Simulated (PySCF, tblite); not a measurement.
# C2HO+: deprotonation, part 2 of 3

tblite 0.8.0 and PySCF 2.14.0. Atoms count from 0. Earlier steps stand in the parts before.

## 10. Infrared spectrum with GFN2-xTB

The job: settings as JSON, then the geometry in Å.

```
{"job": {"kind": "ir", "xc": "GFN2-xTB", "basis": "xTB"}, "charge": 0, "multiplicity": 1}
C     -0.649357    -0.282990     0.039266
C      0.570640    -0.059596    -0.408475
O      1.647473     0.137700    -0.803717
```

The log of the run:

```text
mode    cm-1     km/mol
  1     255.5     57.46
  2     255.7     57.46
  3    1241.2      8.31
  4    2104.2    216.96
ZPE 23.068  H(298)-E 34.295  G(298)-E -34.138 kJ/mol  S 229.53 J/(mol K)
```

The strongest bands and the atoms that carry them (share of the mass-weighted mode):

```tsv
cm⁻¹	km/mol	atoms
256	57.5	C1 70 %, C0 15 %, O2 15 %
256	57.5	C1 70 %, C0 15 %, O2 15 %
1241	8.3	C0 63 %, O2 35 %
2104	217.0	C1 69 %, O2 25 %
```

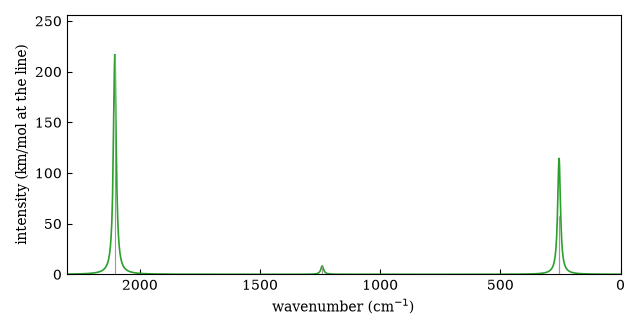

The infrared spectrum from these modes, unscaled. Lines are broadened to a width of 14 cm⁻¹ (Lorentzian).

## 11. Optimising the geometry at PBE0-D3(BJ)/ma-def2-SVP

This step treats C₂O.

The job: settings as JSON, then the geometry in Å.

```
{"job": {"xc": "PBE0", "basis": "ma-def2-SVP", "d3": "d3bj", "grid": 1, "kind": "geom"}, "charge": 0, "multiplicity": 1}
C     -0.649357    -0.282990     0.039266
C      0.570640    -0.059596    -0.408475
O      1.647473     0.137700    -0.803717
```

The log of the run:

```text
step   0  E = -150.92855727  max force = 0.041554
step   1  E = -150.93032843  max force = 0.002082
step   2  E = -150.93033399  max force = 0.000291
optimisation converged
```

Run time: 1.5 s. Hardware: 1 thread of Arm Neoverse V1, shared host.

Relaxation path:

```tsv
step	energy from step 0 (eV)	largest force component (eV/Å)
0	0.0000	2.1368
1	-0.0482	0.1071
2	-0.0483	0.0150
```

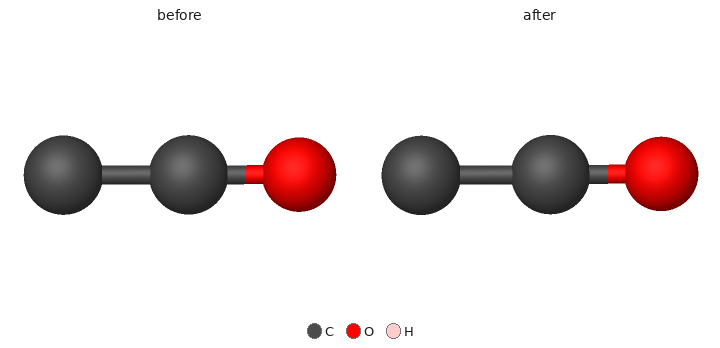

Before and after, at one scale.

Close pairs (by a distance rule), those that changed most:

```tsv
bond	before (Å)	after (Å)	change (Å)
C0–C1	1.319	1.362	+0.043
C1–O2	1.164	1.166	+0.002
```

The final coordinates are the input of the step that follows.

```tsv
at the end point	value
point group (found at 0.08 Å tolerance)	Cinfv
rotational constants (GHz, main isotopes)	11.522, 11.522
dipole moment (D)	1.14
```

## 12. Harmonic vibrations (C₂O): PBE0-D3(BJ)/ma-def2-SVP

The job: settings as JSON, then the geometry in Å.

```
{"job": {"xc": "PBE0", "basis": "ma-def2-SVP", "d3": "d3bj", "grid": 2, "kind": "hessian"}, "charge": 0, "multiplicity": 1}
C     -0.676512    -0.293009     0.045778
C      0.583858    -0.057432    -0.413038
O      1.663035     0.144462    -0.805277
```

The log of the run:

```text
coarse grid: 3264 points
cycle   1  E = -150.8353317471  dE =  4.293e-01  |g| = 5.522e-01  |ddm| = 2.359e+00
cycle   2  E = -150.4801507242  dE =  3.552e-01  |g| = 1.434e+00  |ddm| = 1.424e+00
cycle   3  E = -150.8965322970  dE = -4.164e-01  |g| = 1.228e-01  |ddm| = 9.169e-01
cycle   4  E = -150.8997276509  dE = -3.195e-03  |g| = 6.496e-02  |ddm| = 2.230e-01
cycle   5  E = -150.9009330112  dE = -1.205e-03  |g| = 5.962e-03  |ddm| = 7.704e-02
cycle   6  E = -150.9009393463  dE = -6.335e-06  |g| = 1.794e-03  |ddm| = 7.186e-03
final grid: 33624 points
cycle   7  E = -150.9303095179  dE =  2.572e-05  |g| = 1.358e-02  |ddm| = 2.530e-02
cycle   8  E = -150.9301080951  dE =  2.014e-04  |g| = 3.395e-02  |ddm| = 3.073e-02
cycle   9  E = -150.9303478979  dE = -2.398e-04  |g| = 4.804e-04  |ddm| = 2.206e-02
cycle  10  E = -150.9303479558  dE = -5.792e-08  |g| = 1.345e-04  |ddm| = 7.011e-04
cycle  11  E = -150.9303479611  dE = -5.327e-09  |g| = 3.486e-05  |ddm| = 2.373e-04
cycle  12  E = -150.9303479615  dE = -3.806e-10  |g| = 1.010e-05  |ddm| = 5.976e-05
cycle  13  E = -150.9303479615  dE = -2.439e-11  |g| = 6.936e-07  |ddm| = 1.188e-05
converged SCF energy = -150.9303479615

mode    cm-1
  1     314.4
  2     456.9
  3    1150.5
  4    2114.9
ZPE 24.144  H(298)-E 34.609  G(298)-E -32.342 kJ/mol  S 224.56 J/(mol K)
```

It took 6.6 s on 1 thread of Arm Neoverse V1, shared host; peak memory 0.69 GiB.

Zero-point energy 24.14 kJ/mol (xTB gave 23.07).

## 13. Single point (C₂O): M06-2X/ma-def2-TZVP

Geometry: PBE0-D3(BJ)/ma-def2-SVP.

The job: settings as JSON, then the geometry in Å.

```
{"job": {"kind": "sp", "xc": "M06-2X", "basis": "ma-def2-TZVP", "grid": 3}, "charge": 0, "multiplicity": 1}
C     -0.676512    -0.293009     0.045778
C      0.583858    -0.057432    -0.413038
O      1.663035     0.144462    -0.805277
```

The log of the run:

```text
coarse grid: 15544 points
cycle   1  E = -151.1389621794  dE =  4.596e-01  |g| = 6.063e-01  |ddm| = 1.717e+00
cycle   2  E = -150.9642069792  dE =  1.748e-01  |g| = 1.171e+00  |ddm| = 9.357e-01
cycle   3  E = -151.2185657741  dE = -2.544e-01  |g| = 7.726e-02  |ddm| = 5.577e-01
cycle   4  E = -151.2195564493  dE = -9.907e-04  |g| = 4.557e-02  |ddm| = 1.069e-01
cycle   5  E = -151.2200899191  dE = -5.335e-04  |g| = 1.077e-02  |ddm| = 4.897e-02
cycle   6  E = -151.2201201796  dE = -3.026e-05  |g| = 3.178e-03  |ddm| = 1.258e-02
cycle   7  E = -151.2201242071  dE = -4.028e-06  |g| = 6.584e-04  |ddm| = 4.536e-03
final grid: 42320 points
cycle   8  E = -151.2203735475  dE = -3.597e-06  |g| = 1.109e-03  |ddm| = 1.256e-02
cycle   9  E = -151.2203732856  dE =  2.619e-07  |g| = 1.731e-03  |ddm| = 2.146e-03
cycle  10  E = -151.2203738653  dE = -5.796e-07  |g| = 1.539e-04  |ddm| = 9.812e-04
cycle  11  E = -151.2203738752  dE = -9.934e-09  |g| = 9.743e-05  |ddm| = 2.175e-04
converged SCF energy = -151.2203738752
```

Run time: 2.3 s. Hardware: 1 thread of Arm Neoverse V1, shared host.

## 14. Relaxing the molecule with GFN2-xTB

This step treats C2O (triplet).

The job: settings as JSON, then the geometry in Å.

```
{"job": {"kind": "relax", "xc": "GFN2-xTB", "basis": "xTB"}, "charge": 0, "multiplicity": 3}
C     -0.660300    -0.299100     0.040500
C      0.573100    -0.048800    -0.436100
O      1.680500     0.136800    -0.802100
```

The log of the run:

```text
step      E/eV     max force
  0    -220.94881    1.768
  1    -220.97805    1.465
  2    -220.97580    1.505
  3    -220.98596    0.104
  4    -220.98612    0.061
  5    -220.98623    0.054
  6    -220.98676    0.082
  7    -220.98694    0.045
  8    -220.98697    0.012
  9    -220.98697    0.002
```

Relaxation path: (the energy doesn't fall at every step)

```tsv
step	energy from step 0 (eV)	largest force (eV/Å)
0	0.0000	1.7676
1	-0.0292	1.4652
2	-0.0270	1.5049
3	-0.0371	0.1041
4	-0.0373	0.0610
5	-0.0374	0.0540
6	-0.0379	0.0817
7	-0.0381	0.0448
8	-0.0382	0.0122
9	-0.0382	0.0020
```

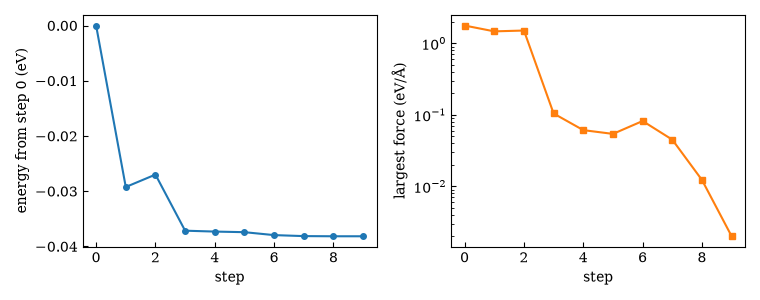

Energy and largest force along the relaxation.

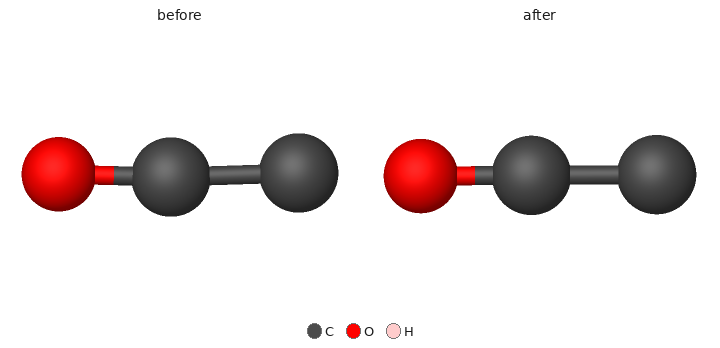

The geometry before (left) and after (right).

Close pairs (by a distance rule), those that changed most:

```tsv
bond	before (Å)	after (Å)	change (Å)
C0–C1	1.346	1.319	-0.027
C1–O2	1.181	1.164	-0.017
```

The next job starts from the end point, and lists it.

## 15. Harmonic vibrations with GFN2-xTB

The job: settings as JSON, then the geometry in Å.

```
{"job": {"kind": "ir", "xc": "GFN2-xTB", "basis": "xTB"}, "charge": 0, "multiplicity": 3}
C     -0.642871    -0.289377     0.023952
C      0.578958    -0.061524    -0.416305
O      1.657255     0.139846    -0.805291
```

The log of the run:

```text
mode    cm-1     km/mol
  1     255.1     57.48
  2     255.3     57.48
  3    1241.4      8.29
  4    2104.6    217.01
ZPE 23.066  H(298)-E 34.297  G(298)-E -36.867 kJ/mol  S 238.69 J/(mol K)
```

The strongest bands and the atoms that carry them (share of the mass-weighted mode):

```tsv
cm⁻¹	km/mol	atoms
255	57.5	C1 70 %, C0 15 %, O2 15 %
255	57.5	C1 70 %, C0 15 %, O2 15 %
1241	8.3	C0 63 %, O2 35 %
2105	217.0	C1 69 %, O2 25 %
```

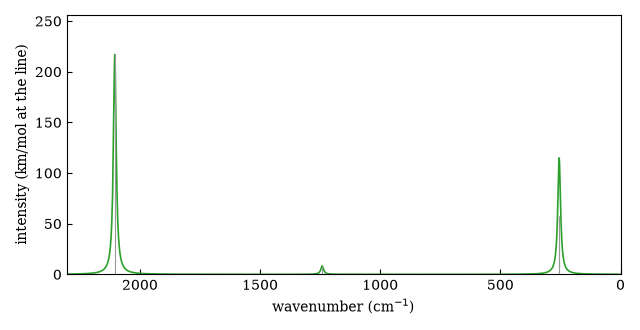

The infrared spectrum from these modes, unscaled. Lines are broadened to a width of 14 cm⁻¹ (Lorentzian).

## 16. Optimising the geometry at PBE0-D3(BJ)/ma-def2-SVP

This step treats C2O (triplet).

The job: settings as JSON, then the geometry in Å.

```
{"job": {"xc": "PBE0", "basis": "ma-def2-SVP", "d3": "d3bj", "grid": 1, "kind": "geom"}, "charge": 0, "multiplicity": 3}
C     -0.642871    -0.289377     0.023952
C      0.578958    -0.061524    -0.416305
O      1.657255     0.139846    -0.805291
```

The log of the run:

```text
step   0  E = -150.97365717  max force = 0.040523
step   1  E = -150.97534344  max force = 0.003079
step   2  E = -150.97535635  max force = 0.000396
step   3  E = -150.97535519  max force = 0.000493
step   4  E = -150.97535340  max force = 0.001286
step   5  E = -150.97535481  max force = 0.001259
step   6  E = -150.97535691  max force = 0.000963
step   7  E = -150.97535839  max force = 0.000170
optimisation converged
```

Run time: 7.1 s. Hardware: 1 thread of Arm Neoverse V1, shared host.

Step by step:

```tsv
step	energy from step 0 (eV)	largest force component (eV/Å)
0	0.0000	2.0838
1	-0.0459	0.1583
2	-0.0462	0.0204
3	-0.0462	0.0254
4	-0.0462	0.0661
5	-0.0462	0.0647
6	-0.0463	0.0495
7	-0.0463	0.0087
```

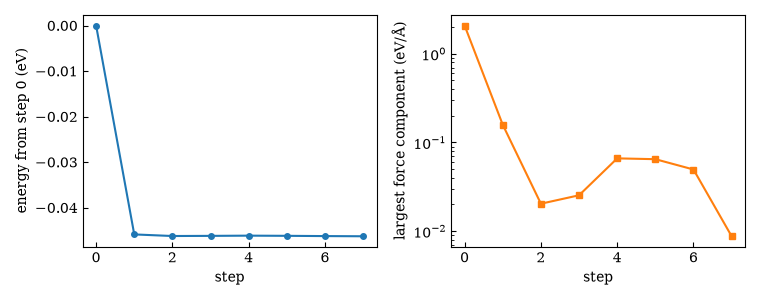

Energy and force, step by step.

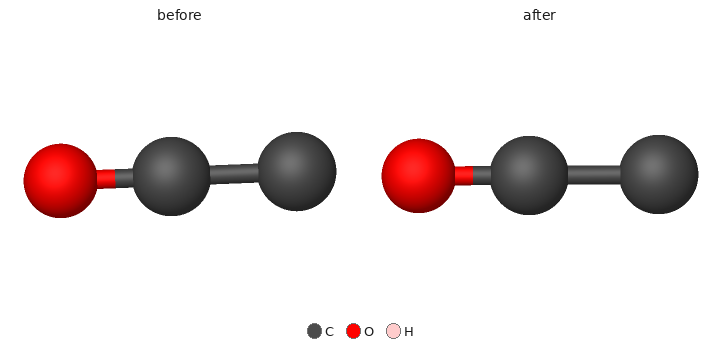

Before and after, at one scale.

Close pairs (by a distance rule), those that changed most:

```tsv
bond	before (Å)	after (Å)	change (Å)
C0–C1	1.319	1.363	+0.044
C1–O2	1.164	1.160	-0.004
```

The end geometry stands in the next job.

```tsv
at the end point	value
point group (found at 0.08 Å tolerance)	Cinfv
rotational constants (GHz, main isotopes)	11.570, 11.570
dipole moment (D)	1.40
⟨S²⟩	2.013
```

## 17. Harmonic vibrations (C₂O (triplet)): PBE0-D3(BJ)/ma-def2-SVP

The job: settings as JSON, then the geometry in Å.

```
{"job": {"xc": "PBE0", "basis": "ma-def2-SVP", "d3": "d3bj", "grid": 2, "kind": "hessian"}, "charge": 0, "multiplicity": 3}
C     -0.669372    -0.329807     0.009196
C      0.594595    -0.058386    -0.421253
O      1.670635     0.176599    -0.785301
```

The log of the run:

```text
coarse grid: 3264 points
cycle   1  E = -150.8788330537  dE =  3.966e-01  |g| = 3.915e-01  |ddm| = 1.674e+00
cycle   2  E = -150.5488465247  dE =  3.300e-01  |g| = 9.932e-01  |ddm| = 1.032e+00
cycle   3  E = -150.9433146319  dE = -3.945e-01  |g| = 6.554e-02  |ddm| = 6.364e-01
cycle   4  E = -150.9447211475  dE = -1.407e-03  |g| = 4.894e-02  |ddm| = 1.434e-01
cycle   5  E = -150.9461004459  dE = -1.379e-03  |g| = 7.221e-03  |ddm| = 6.861e-02
cycle   6  E = -150.9461490181  dE = -4.857e-05  |g| = 3.385e-03  |ddm| = 1.883e-02
cycle   7  E = -150.9461622829  dE = -1.326e-05  |g| = 9.197e-04  |ddm| = 8.563e-03
cycle   8  E = -150.9461636054  dE = -1.322e-06  |g| = 2.829e-04  |ddm| = 2.706e-03
final grid: 33624 points
cycle   9  E = -150.9753530435  dE =  6.109e-06  |g| = 6.576e-03  |ddm| = 1.620e-02
cycle  10  E = -150.9752782293  dE =  7.481e-05  |g| = 1.525e-02  |ddm| = 1.369e-02
cycle  11  E = -150.9753704941  dE = -9.226e-05  |g| = 2.910e-04  |ddm| = 9.660e-03
cycle  12  E = -150.9753705430  dE = -4.895e-08  |g| = 1.772e-04  |ddm| = 6.126e-04
cycle  13  E = -150.9753705795  dE = -3.651e-08  |g| = 5.722e-05  |ddm| = 4.573e-04
cycle  14  E = -150.9753705837  dE = -4.126e-09  |g| = 1.769e-05  |ddm| = 1.703e-04
cycle  15  E = -150.9753705842  dE = -4.906e-10  |g| = 6.141e-06  |ddm| = 4.790e-05
cycle  16  E = -150.9753705843  dE = -1.122e-10  |g| = 2.968e-06  |ddm| = 2.601e-05
cycle  17  E = -150.9753705843  dE = -5.335e-11  |g| = 1.644e-06  |ddm| = 2.009e-05
converged SCF energy = -150.9753705843

mode    cm-1
  1     351.7
  2     351.9
  3    1138.4
  4    2113.5
ZPE 23.659  H(298)-E 34.279  G(298)-E -35.642 kJ/mol  S 234.52 J/(mol K)
```

Run time: 13 s. Hardware: 1 thread of Arm Neoverse V1, shared host; peak memory 0.66 GiB.

Zero-point energy 23.66 kJ/mol (xTB gave 23.07).

## 18. Single point (C₂O (triplet)): M06-2X/ma-def2-TZVP

Geometry: PBE0-D3(BJ)/ma-def2-SVP.

The job: settings as JSON, then the geometry in Å.

```
{"job": {"kind": "sp", "xc": "M06-2X", "basis": "ma-def2-TZVP", "grid": 3}, "charge": 0, "multiplicity": 3}
C     -0.669372    -0.329807     0.009196
C      0.594595    -0.058386    -0.421253
O      1.670635     0.176599    -0.785301
```

The log of the run:

```text
coarse grid: 15544 points
cycle   1  E = -151.1791959573  dE =  4.315e-01  |g| = 4.267e-01  |ddm| = 1.216e+00
cycle   2  E = -151.0228654964  dE =  1.563e-01  |g| = 8.022e-01  |ddm| = 7.245e-01
cycle   3  E = -151.2601096421  dE = -2.372e-01  |g| = 4.981e-02  |ddm| = 3.905e-01
cycle   4  E = -151.2612403521  dE = -1.131e-03  |g| = 2.970e-02  |ddm| = 1.000e-01
cycle   5  E = -151.2617489680  dE = -5.086e-04  |g| = 9.843e-03  |ddm| = 3.546e-02
cycle   6  E = -151.2618388933  dE = -8.993e-05  |g| = 4.314e-03  |ddm| = 2.702e-02
cycle   7  E = -151.2618670228  dE = -2.813e-05  |g| = 1.354e-03  |ddm| = 9.207e-03
cycle   8  E = -151.2618707317  dE = -3.709e-06  |g| = 4.260e-04  |ddm| = 3.435e-03
final grid: 42320 points
cycle   9  E = -151.2620891061  dE = -4.125e-06  |g| = 1.066e-03  |ddm| = 9.706e-03
cycle  10  E = -151.2620887161  dE =  3.900e-07  |g| = 1.631e-03  |ddm| = 2.265e-03
cycle  11  E = -151.2620897386  dE = -1.023e-06  |g| = 1.662e-04  |ddm| = 1.099e-03
cycle  12  E = -151.2620897872  dE = -4.862e-08  |g| = 1.253e-04  |ddm| = 5.826e-04
cycle  13  E = -151.2620898139  dE = -2.668e-08  |g| = 6.730e-05  |ddm| = 2.492e-04
cycle  14  E = -151.2620898378  dE = -2.387e-08  |g| = 4.869e-05  |ddm| = 2.827e-04
cycle  15  E = -151.2620898582  dE = -2.046e-08  |g| = 2.205e-05  |ddm| = 4.059e-04
cycle  16  E = -151.2620898617  dE = -3.504e-09  |g| = 5.062e-06  |ddm| = 2.294e-04
converged SCF energy = -151.2620898617
```

Run time: 6.6 s. Hardware: 1 thread of Arm Neoverse V1, shared host.

## 19. Deprotonation: M06-2X/ma-def2-TZVP

This step combines the energies above: geometries from PBE0-D3(BJ)/ma-def2-SVP, zero-point and thermal terms from PBE0-D3(BJ)/ma-def2-SVP.

The job: settings as JSON, then the geometry in Å.

```
{"job": {"kind": "ac", "geom": {"xc": "PBE0", "basis": "ma-def2-SVP", "d3": "d3bj", "grid": 1}, "hess": 1, "level": {"xc": "M06-2X", "basis": "ma-def2-TZVP", "grid": 3}}, "charge": 1, "multiplicity": 1}
C     -0.668539    -0.333495     0.066289
C      0.571794     0.045586    -0.424532
O      1.642539     0.088098    -0.789576
H     -1.527532     0.348635     0.206696
```

Output (the driver's rows laid out field by field):

```text
deprotonation site by site, M06-2X/ma-def2-TZVP // PBE0-D3(BJ)/ma-def2-SVP

row 1
  formula                 C2O
  charge                  0
  multiplicity            3
  kept                    yes
  pieces                  1
  point_group             Cinfv
  atom                    0
  element                 C
  triplet_less_singlet_ev -1.1351
  electronic              667.47
  enthalpy                648.3
  free_energy             618.71
  share_gas               1.0
```

Run time: 79 s. Hardware: 1 thread of Arm Neoverse V1, shared host.

Energy needed to remove a proton (kJ/mol, gas phase, 298 K for the thermal columns):

```tsv
site	product	electronic	enthalpy	free energy
C0	C2O, multiplicity 3	667.5	648.3	618.7
```

[end of part 2 of 3]
